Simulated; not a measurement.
# CH6O2SiZn (SMILES C[O][Zn][O][SiH3]): what the fields show

Input

```
crystal:
  periodic: [false, false, false]
  atoms:
    - {symbol: C, position_ang: [-0.563988, 2.432564, -1.445328]}
    - {symbol: O, position_ang: [-1.315641, 1.536128, -0.672177]}
    - {symbol: Zn, position_ang: [-0.670239, 0.201921, 0.275455]}
    - {symbol: O, position_ang: [-0.202449, -1.135447, 1.311071]}
    - {symbol: Si, position_ang: [0.736776, -2.458002, 1.367712]}
    - {symbol: H, position_ang: [-0.012793, 1.936732, -2.255018]}
    - {symbol: H, position_ang: [0.157321, 3.007268, -0.849588]}
    - {symbol: H, position_ang: [-1.252435, 3.147965, -1.906980]}
    - {symbol: H, position_ang: [0.309733, -3.316665, 2.504119]}
    - {symbol: H, position_ang: [2.170623, -2.096284, 1.560769]}
    - {symbol: H, position_ang: [0.643101, -3.256180, 0.109965]}
basis:
  gaussian: {orbitals: def2-TZVPP}
hamiltonian: {xc: pbe0, dispersion: d4}
output: {orbitals: {seedname: orbitals}}
```

Command:

```sh
dft run in.yaml --threads 2 --pin off --events-out ev --progress --plain --max-ram 22528MiB --backend cuda --devices 0, --max-vram 18GiB
```

Geometry: PBE0-D4/def2-TZVP.

Method: RKS PBE0-D4/def2-TZVPP.

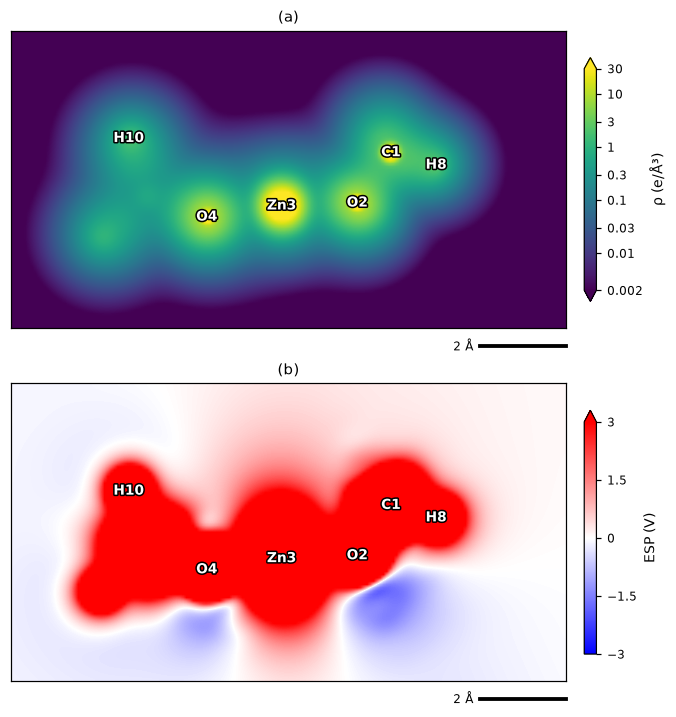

Figure 1. (a) total electron density; (b) electrostatic potential on the plane of atoms C1, O2 and Zn3.

Question: Interpret the plot.

Answer: The section cuts through C, O, Zn and H sites. C–O (1.40 Å): the density is about 2.1 e/Å³ at the midpoint, with its minimum of 1.8 e/Å³ about 0.5 Å from C. Zn–O (1.75 Å): the density is about 0.95 e/Å³ at the midpoint. C–H (1.09 Å): the density is about 2 e/Å³ at the midpoint. In this plane, outside the dense part of the molecule, the potential is most negative (−1.7 V) near O2.

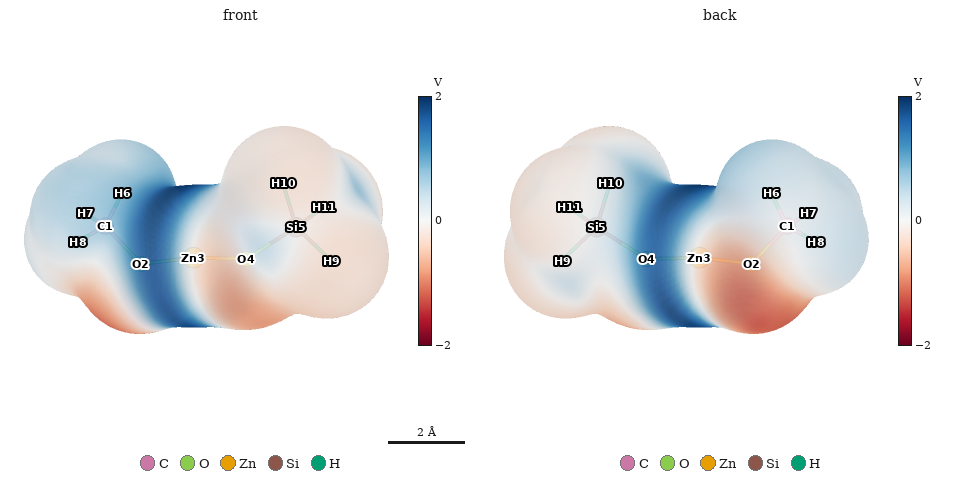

Figure 2. The electrostatic potential painted on the density surface at 0.001 e/bohr³, seen from the front and from behind; the colour scale runs from red (negative) to blue (positive).

Question: Where is the surface potential most negative and most positive?

Answer: The most negative region (about −1.2 V) lies over O2, the most positive (about +1.9 V) over Zn3. O2 is a likely acceptor of a hydrogen bond.

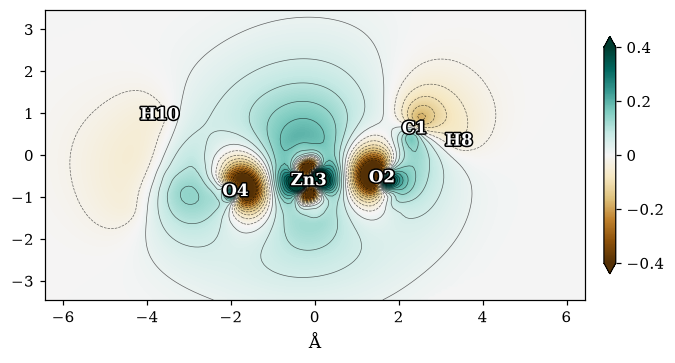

Figure 3. The LUMO on the plane of atoms O2, C1 and H8 (values in Å⁻³ᐟ²; the overall sign is arbitrary).

Question: Where does this orbital lie, and at what energy?

Answer: By Hirshfeld shares it lies mainly on Zn3 (about 60 %), Si5 (about 10 %), O2 (about 10 %) and O4 (about 10 %). Its energy is −1.27 eV.

Time and hardware: the PBE0-D4/def2-TZVPP single point behind this (11 atoms in its input) needed 2.1 s of wall time on one NVIDIA H100 GPU, with 2 threads of AMD EPYC 7R13. The host and GPU were shared with other jobs. The program was a development build.
